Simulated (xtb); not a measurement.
**GFN2-xTB run of C6H12O2 (methyl isovalerate)**

Aim: a structure relaxation of C6H12O2 (methyl isovalerate). 

The results are computed with xtb 6.7.1.

8 further runs of the same task are left out: 8 set aside as unsound or not needed.

## (1) The structure to begin with

C6H12O2 has 20 atoms, charge 0, and is taken as a singlet. As SMILES, `COC(=O)CC(C)C`. Geometry: relaxed at GFN2-xTB. This is one conformer, not always the lowest. The run starts from this shape.

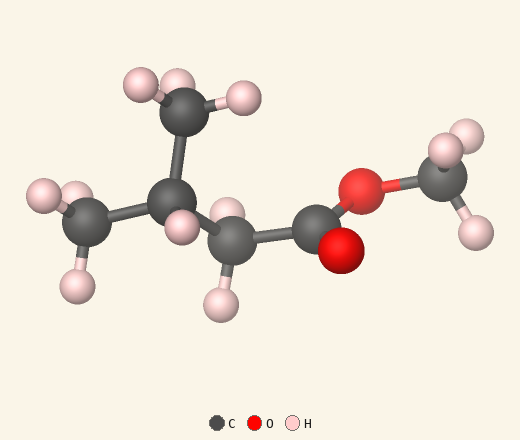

The structure, seen from a chosen angle (carbon dark grey, oxygen red, hydrogen pink).

## (2) A structure relaxation at GFN2-xTB

File geom.xyz:

```xyz
20

C     -1.09427    -2.73117    -1.58938
O     -0.12074    -1.82162    -1.09700
C     -0.43453    -0.51977    -1.15682
O     -1.47818    -0.10980    -1.59150
C      0.67875     0.33484    -0.60286
C      0.17344     1.20804     0.55553
C      1.26956     2.17056     1.00239
C     -0.28167     0.33224     1.71989
H     -1.15936    -2.66227    -2.67718
H     -2.07411    -2.50441    -1.16444
H     -0.76593    -3.72362    -1.29154
H      1.49279    -0.31074    -0.27297
H      1.03529     0.97899    -1.40937
H     -0.68383     1.78354     0.19172
H      2.13819     1.61858     1.35563
H      0.91163     2.80076     1.81288
H      1.57963     2.81260     0.18128
H      0.53814    -0.29240     2.06972
H     -1.10232    -0.31363     1.41584
H     -0.62247     0.94927     2.54819
```

The run is started by

```
$ xtb geom.xyz --opt vtight --gfn 2 | tee run.log
```

Standard output:

```text
* xtb version 6.7.1
   ID    Z sym.   atoms
    1    6 C      1, 3, 5-8
    2    8 O      2, 4
    3    1 H      9-20

           -------------------------------------------------
          |                Calculation Setup                |
           -------------------------------------------------

          program call               : xtb geom.xyz --opt vtight --gfn 2
          coordinate file            : geom.xyz
          omp threads                :                     1

           -------------------------------------------------
          |                 G F N 2 - x T B                 |
           -------------------------------------------------

      * Hamiltonian:
        H0-scaling (s, p, d)           1.850000    2.230000    2.230000
        zeta-weighting                 0.500000
      * Dispersion:
        s8                             2.700000
        a1                             0.520000
        a2                             5.000000
        s9                             5.000000
      * Repulsion:
        kExp                           1.500000    1.000000
        rExp                           1.000000
      * Coulomb:
        alpha                          2.000000
        third order                    shell-resolved
        anisotropic                    true
        a3                             3.000000
        a5                             4.000000
        cn-shift                       1.200000
        cn-exp                         4.000000
        max-rad                        5.000000

          ...................................................
          :                      SETUP                      :
          :.................................................:
          :  # basis functions                  44          :
          :  # atomic orbitals                  44          :
          :  # shells                           28          :
          :  # electrons                        48          :
          :  max. iterations                   250          :
          :  Hamiltonian                  GFN2-xTB          :
          :  restarted?                      false          :
          :  GBSA solvation                  false          :
          :  PC potential                    false          :
          :  electronic temp.          300.0000000     K    :
          :  accuracy                    1.0000000          :
          :  -> integral cutoff          0.2500000E+02      :
          :  -> integral neglect         0.1000000E-07      :
          :  -> SCF convergence          0.1000000E-05 Eh   :
          :  -> wf. convergence          0.1000000E-03 e    :
          :  Broyden damping             0.4000000          :
          :  net charge                          0          :
          :  unpaired electrons                  0          :
          ...................................................

 iter      E             dE          RMSdq      gap      omega  full diag
   1    -27.3606594 -0.273607E+02  0.374E+00    5.98       0.0  T
   2    -27.4273571 -0.666978E-01  0.192E+00    4.80       1.0  T
   3    -27.4306360 -0.327890E-02  0.108E+00    5.26       1.0  T
[... 6 lines of this table left out ...]
  10    -27.4329854 -0.272175E-08  0.245E-04    5.04      91.4  T

   *** convergence criteria satisfied after 10 iterations ***

         #    Occupation            Energy/Eh            Energy/eV
      -------------------------------------------------------------
         1        2.0000           -0.7431138             -20.2212
       ...           ...                  ...                  ...
        18        2.0000           -0.4695778             -12.7779
        19        2.0000           -0.4624013             -12.5826
        20        2.0000           -0.4479011             -12.1880
[... 8 lines of this table left out ...]
        29                          0.1035085               2.8166
       ...                                ...                  ...
        44                          0.6575224              17.8921
      -------------------------------------------------------------
                  HL-Gap            0.1852650 Eh            5.0413 eV
             Fermi-level           -0.3197155 Eh           -8.6999 eV

 SCC (total)                   0 d,  0 h,  0 min,  0.018 sec
 SCC setup                      ...        0 min,  0.000 sec (  0.798%)
 Dispersion                     ...        0 min,  0.000 sec (  0.943%)
 classical contributions        ...        0 min,  0.000 sec (  0.266%)
 integral evaluation            ...        0 min,  0.003 sec ( 14.988%)
 iterations                     ...        0 min,  0.008 sec ( 43.061%)
 molecular gradient             ...        0 min,  0.007 sec ( 38.722%)
 printout                       ...        0 min,  0.000 sec (  1.139%)

[... 3 lines left out ...]
         :: total energy             -27.115613382079 Eh    ::
[... 39 lines left out ...]
          :   energy convergence         0.1000000E-06 Eh   :
          :   grad. convergence          0.2000000E-03 Eh/α :
[... 26 lines left out ...]
 * total energy  :   -27.1156134 Eh     change       -0.1210516E-09 Eh
[... 15 lines left out ...]
 * total energy  :   -27.1156149 Eh     change       -0.1524352E-05 Eh
[... 15 lines left out ...]
 * total energy  :   -27.1156180 Eh     change       -0.3045464E-05 Eh
[... 15 lines left out ...]
 * total energy  :   -27.1156232 Eh     change       -0.5222529E-05 Eh
[... 15 lines left out ...]
 * total energy  :   -27.1156280 Eh     change       -0.4789958E-05 Eh
[... 15 lines left out ...]
 * total energy  :   -27.1156306 Eh     change       -0.2660538E-05 Eh
[... 15 lines left out ...]
 * total energy  :   -27.1156323 Eh     change       -0.1718242E-05 Eh
[... 15 lines left out ...]
 * total energy  :   -27.1156341 Eh     change       -0.1712744E-05 Eh
[... 15 lines left out ...]
 * total energy  :   -27.1156360 Eh     change       -0.1991002E-05 Eh
[... 15 lines left out ...]
 * total energy  :   -27.1156384 Eh     change       -0.2389176E-05 Eh
[... 15 lines left out ...]
 * total energy  :   -27.1156413 Eh     change       -0.2901880E-05 Eh
[... 15 lines left out ...]
 * total energy  :   -27.1156435 Eh     change       -0.2188488E-05 Eh
[... 15 lines left out ...]
 * total energy  :   -27.1156487 Eh     change       -0.5130706E-05 Eh
[... 16 lines left out ...]
 * total energy  :   -27.1156526 Eh     change       -0.3983088E-05 Eh
[... 16 lines left out ...]
 * total energy  :   -27.1156556 Eh     change       -0.2944404E-05 Eh
[... 15 lines left out ...]
 * total energy  :   -27.1156571 Eh     change       -0.1503312E-05 Eh
[... 17 lines left out ...]
 * total energy  :   -27.1156561 Eh     change        0.9984637E-06 Eh
[... 16 lines left out ...]
 * total energy  :   -27.1156599 Eh     change       -0.3810068E-05 Eh
[... 15 lines left out ...]
 * total energy  :   -27.1156611 Eh     change       -0.1196481E-05 Eh
[... 16 lines left out ...]
 * total energy  :   -27.1156623 Eh     change       -0.1236119E-05 Eh
[... 26 lines left out ...]
 * total energy  :   -27.1156629 Eh     change       -0.6139780E-06 Eh
[... 15 lines left out ...]
 * total energy  :   -27.1156633 Eh     change       -0.4025463E-06 Eh
[... 14 lines left out ...]
 * total energy  :   -27.1156635 Eh     change       -0.1333465E-06 Eh
[... 15 lines left out ...]
 * total energy  :   -27.1156637 Eh     change       -0.2392611E-06 Eh
[... 15 lines left out ...]
 * total energy  :   -27.1156637 Eh     change       -0.6633282E-08 Eh
[... 14 lines left out ...]
 * total energy  :   -27.1156639 Eh     change       -0.1358951E-06 Eh
[... 14 lines left out ...]
 * total energy  :   -27.1156639 Eh     change        0.7745129E-08 Eh
[... 14 lines left out ...]
 * total energy  :   -27.1156640 Eh     change       -0.1408141E-06 Eh
[... 14 lines left out ...]
 * total energy  :   -27.1156640 Eh     change       -0.7135458E-08 Eh
[... 4 lines left out ...]
   *** GEOMETRY OPTIMIZATION CONVERGED AFTER 29 ITERATIONS ***
[... 2 lines left out ...]
 total energy gain   :        -0.0000506 Eh       -0.0318 kcal/mol
[... 15 lines left out ...]
 final structure:
[... 38 lines left out ...]
          |                Final Singlepoint                |
[... 18 lines left out ...]
          :  -> SCF convergence          0.1000000E-05 Eh   :
          :  -> wf. convergence          0.1000000E-03 e    :
[... 10 lines left out ...]
   *** convergence criteria satisfied after 3 iterations ***
[... 28 lines left out ...]
         :: total energy             -27.115664004350 Eh    ::
[... 13 lines left out ...]
           -------------------------------------------------
          |                Property Printout                |
           -------------------------------------------------

    * Orbital Energies and Occupations

         #    Occupation            Energy/Eh            Energy/eV
      -------------------------------------------------------------
         1        2.0000           -0.7432587             -20.2251
       ...           ...                  ...                  ...
        12        2.0000           -0.5229920             -14.2313
        13        2.0000           -0.5143620             -13.9965
        14        2.0000           -0.5035106             -13.7012
[... 20 lines of this table left out ...]
        35                          0.1923200               5.2333
       ...                                ...                  ...
        44                          0.6576795              17.8964
      -------------------------------------------------------------
                  HL-Gap            0.1858556 Eh            5.0574 eV
             Fermi-level           -0.3197499 Eh           -8.7008 eV

     #   Z          covCN         q      C6AA      α(0)
     1   6 C        3.655     0.033    20.308     6.470
     2   8 O        1.704    -0.264    18.378     5.788
     3   6 C        2.722     0.358    20.920     7.488
[... 16 lines of this table left out ...]
    20   1 H        0.925     0.041     2.438     2.442

 Mol. C6AA /au·bohr⁶  :       3022.168013
 Mol. C8AA /au·bohr⁸  :      64065.993559
 Mol. α(0) /au        :         81.365645

Wiberg/Mayer (AO) data.
largest (>0.10) Wiberg bond orders for each atom

 ---------------------------------------------------------------------------
     #   Z sym  total        # sym  WBO       # sym  WBO       # sym  WBO
 ---------------------------------------------------------------------------
     1   6 C    3.929 --    11 H    0.982     9 H    0.977    10 H    0.977
                             2 O    0.959
     2   8 O    2.301 --     3 C    1.124     1 C    0.959     4 O    0.171
     3   6 C    3.913 --     4 O    1.758     2 O    1.124     5 C    0.973
     4   8 O    2.039 --     3 C    1.758     2 O    0.171
     5   6 C    3.993 --     6 C    0.981     3 C    0.973    12 H    0.973
                            13 H    0.949
     6   6 C    3.992 --     8 C    1.010     7 C    1.009     5 C    0.981
                            14 H    0.967
     7   6 C    3.995 --     6 C    1.009    15 H    0.987    17 H    0.987
                            16 H    0.985
     8   6 C    3.996 --     6 C    1.010    18 H    0.986    20 H    0.986
                            19 H    0.986
     9   1 H    0.996 --     1 C    0.977
    10   1 H    0.996 --     1 C    0.977
    11   1 H    0.995 --     1 C    0.982
[... 8 lines of this table left out ...]
    20   1 H    0.998 --     8 C    0.986
 ---------------------------------------------------------------------------

Topologies differ in total number of bonds
Writing topology from bond orders to xtbtopo.mol

molecular dipole:
                 x           y           z       tot (Debye)
 q only:        0.560      -0.363       0.254
   full:        0.632      -0.440       0.219       2.036
molecular quadrupole (traceless):
                xx          xy          yy          xz          yz          zz
 q only:       -3.939       4.239       5.297      -1.757       4.043      -1.358
  q+dip:       -4.356       3.601       4.708      -2.680       3.361      -0.351
   full:       -4.708       4.320       4.743      -2.920       3.651      -0.036

           -------------------------------------------------
          |                Geometry Summary                 |
           -------------------------------------------------

      molecular mass/u    :      116.1585142
   center of mass at/Å    :       -0.1811711      -0.1871032      -0.3372383
  moments of inertia/u·Å² :        0.1136372E+03   0.4899963E+03   0.4987374E+03
rotational constants/cm⁻¹ :        0.1483461E+00   0.3440359E-01   0.3380062E-01

 * 18 selected distances

     #   Z          #   Z                                           value/Å
     1   6 C        2   8 O                                       1.4207217
     2   8 O        3   6 C                                       1.3406472
     3   6 C        4   8 O                                       1.2024661
     5   6 C        6   6 C                                       1.5345542 (max)
     6   6 C        7   6 C                                       1.5255358
     6   6 C        8   6 C                                       1.5263055
     1   6 C        9   1 H                                       1.0917982
     1   6 C       10   1 H                                       1.0918090
     1   6 C       11   1 H                                       1.0867509 (min)
     5   6 C       12   1 H                                       1.0901929
     5   6 C       13   1 H                                       1.0926904
     6   6 C       14   1 H                                       1.0946531
     7   6 C       15   1 H                                       1.0881350
     7   6 C       16   1 H                                       1.0872549
     7   6 C       17   1 H                                       1.0874807
     8   6 C       18   1 H                                       1.0884312
     8   6 C       19   1 H                                       1.0874992
     8   6 C       20   1 H                                       1.0874282

 * 3 distinct bonds (by element types)

   Z      Z             #   av. dist./Å        max./Å        min./Å
   1 H    6 C          12     1.0895103     1.0946531     1.0867509
   6 C    6 C           3     1.5287985     1.5345542     1.5255358
   6 C    8 O           3     1.3212784     1.4207217     1.2024661

optimized geometry written to: xtbopt.xyz

           -------------------------------------------------
          | TOTAL ENERGY              -27.115664004350 Eh   |
          | GRADIENT NORM               0.000166947997 Eh/α |
          | HOMO-LUMO GAP               5.057387004003 eV   |
           -------------------------------------------------

------------------------------------------------------------------------
------------------------------------------------------------------------
 total:
 * wall-time:     0 d,  0 h,  0 min,  0.355 sec
 *  cpu-time:     0 d,  0 h,  0 min,  0.349 sec
 * ratio c/w:     0.984 speedup
 SCF:
 * wall-time:     0 d,  0 h,  0 min,  0.018 sec
 *  cpu-time:     0 d,  0 h,  0 min,  0.018 sec
 * ratio c/w:     0.998 speedup
 ANC optimizer:
 * wall-time:     0 d,  0 h,  0 min,  0.321 sec
 *  cpu-time:     0 d,  0 h,  0 min,  0.320 sec
 * ratio c/w:     0.998 speedup
```

Standard error:

```text
normal termination of xtb
```

It also wrote xtbopt.xyz:

```text
20
 energy: -27.115664004350 gnorm: 0.000166947997 xtb: 6.7.1
C           -1.08757116179257       -2.74292730634035       -1.69461766412008
O           -0.10769981171757       -1.86158171205609       -1.16402178578517
C           -0.44960067309936       -0.56720850535004       -1.09305343215744
O           -1.52106031430515       -0.14726443811149       -1.44168754682592
C            0.67831518952717        0.26441091353097       -0.53241937345037
C            0.17770821762070        1.20986310080885        0.56774838585957
C            1.27794006753936        2.18982104729957        0.96326248514899
C           -0.29023945997737        0.40784068484294        1.77910841261981
H           -1.29801394415107       -2.49219450635158       -2.73618860958197
H           -2.01439394742669       -2.66760305574267       -1.12245287522043
H           -0.67102472251560       -3.74388573177624       -1.61979410063352
H            1.45605518064503       -0.39978087636771       -0.15494081144322
H            1.08848863960920        0.85303172265783       -1.35658884625397
H           -0.67376075002169        1.76804306098408        0.16562778548575
H            2.14457028654026        1.65378900689670        1.34491584088689
H            0.92269702253175        2.86300919117872        1.73962784044773
H            1.59026286521098        2.78692916906810        0.10972257278268
H            0.52913569875933       -0.18205551155334        2.18571532679722
H           -1.09760400438240       -0.26602172605766        1.50211358028950
H           -0.65419437859428        1.07377547243940        2.55793281515391
```

It took 0.38 s on 1 thread of Intel Xeon at 2.70GHz, shared host.

The path in brief:

```tsv
step	energy from the first frame kept (eV)
0	0.0000
2	-0.0001
4	-0.0004
6	-0.0005
8	-0.0006
10	-0.0008
12	-0.0010
14	-0.0011
16	-0.0012
18	-0.0013
20	-0.0013
22	-0.0014
24	-0.0014
26	-0.0014
28	-0.0014
```

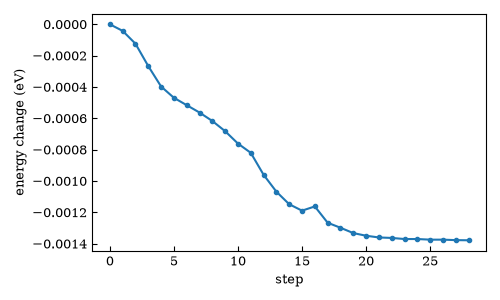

Energy along the run.

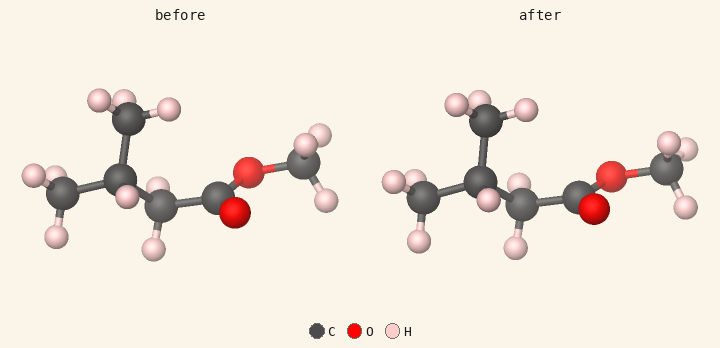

Before and after, at one scale.

After the run. Some bond lengths: C1–O2 1.421 Å, O2–C3 1.341 Å, C3–O4 1.202 Å, C3–C5 1.509 Å, C5–C6 1.535 Å, C6–C7 1.526 Å, C6–C8 1.526 Å, C1–H9 1.092 Å, C1–H10 1.092 Å, C1–H11 1.087 Å, C5–H12 1.090 Å, C5–H13 1.093 Å, C6–H14 1.095 Å, C7–H15 1.088 Å, C7–H16 1.087 Å, C7–H17 1.087 Å. Some angles: C1–O2–C3 116.3°, O2–C3–O4 123.3°, O2–C3–C5 111.2°, O4–C3–C5 125.5°, C3–C5–C6 111.2°, C5–C6–C7 110.3°, C5–C6–C8 110.2°, C7–C6–C8 110.7°, O2–C1–H9 110.3°, O2–C1–H10 110.3°.

## (3) Summary of results

At GFN2-xTB:

| quantity | value |
| --- | --- |
| total energy at the end | -27.11566 Eh |
| dipole moment | 2.04 D |
| HOMO energy | -11.23 eV |
| LUMO energy | -6.17 eV |
| HOMO–LUMO gap | 5.06 eV |
| dispersion energy | -32.21 kJ/mol |
| mean polarisability (D4 model) | 81.4 bohr³ |

In words: At the final geometry: Some bond lengths: C1–O2 1.421 Å, O2–C3 1.341 Å, C3–O4 1.202 Å, C3–C5 1.509 Å, C5–C6 1.535 Å, C6–C7 1.526 Å, C6–C8 1.526 Å, C1–H9 1.092 Å, C1–H10 1.092 Å, C1–H11 1.087 Å, C5–H12 1.090 Å, C5–H13 1.093 Å, C6–H14 1.095 Å, C7–H15 1.088 Å, C7–H16 1.087 Å, C7–H17 1.087 Å. Some angles: C1–O2–C3 116.3°, O2–C3–O4 123.3°, O2–C3–C5 111.2°, O4–C3–C5 125.5°, C3–C5–C6 111.2°, C5–C6–C7 110.3°, C5–C6–C8 110.2°, C7–C6–C8 110.7°, O2–C1–H9 110.3°, O2–C1–H10 110.3°. The optimisation took 29 steps and changed the energy by -0.001 eV. Mulliken charges run from -0.41 on O4 to +0.36 on C3.
